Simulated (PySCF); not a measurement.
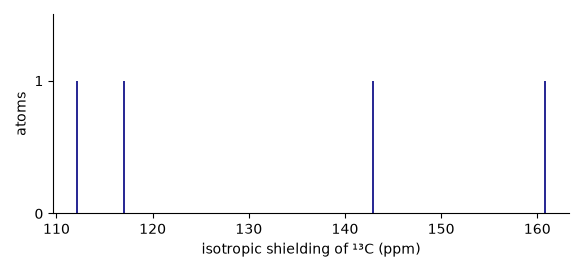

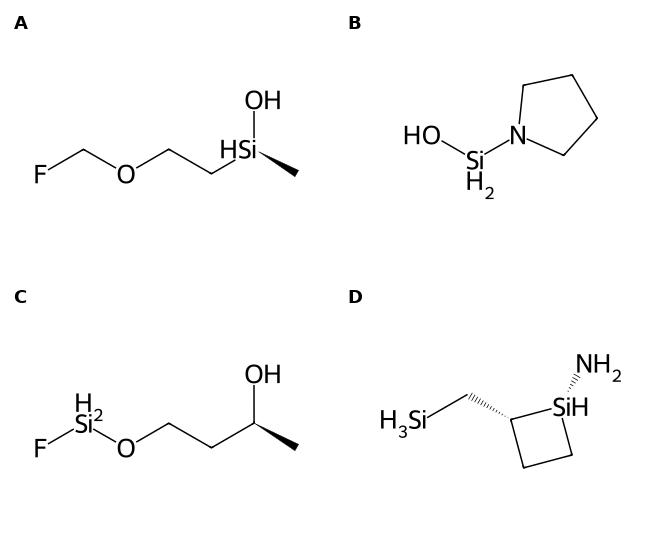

The sticks are computed shieldings of one of the molecules, for one fixed geometry (GFN2-xTB) with near-equal lines merged to their mean. Low shielding means a high chemical shift. Method: GIAO PBE0/pcSseg-1 NMR shielding, non-relativistic, gas phase (PySCF 2.14.0).

### Match the spectrum to a structure.

C, `C[C@H](O)CCO[SiH2]F`. Its 4 C atoms give lines at 112.1, 117.1, 142.9, 160.8 ppm.

The geometry is semi-empirical. Around Si such bond lengths and angles can be off by a tenth of an ångström or more and by several degrees, and values that hang on the shape move with them.

Run times: 4 timed runs behind this (PBE0/pcSseg-1 NMR shielding) took 24 to 53 s of wall time each, on one thread of various Arm Neoverse and Intel Xeon processors. Shared hosts.
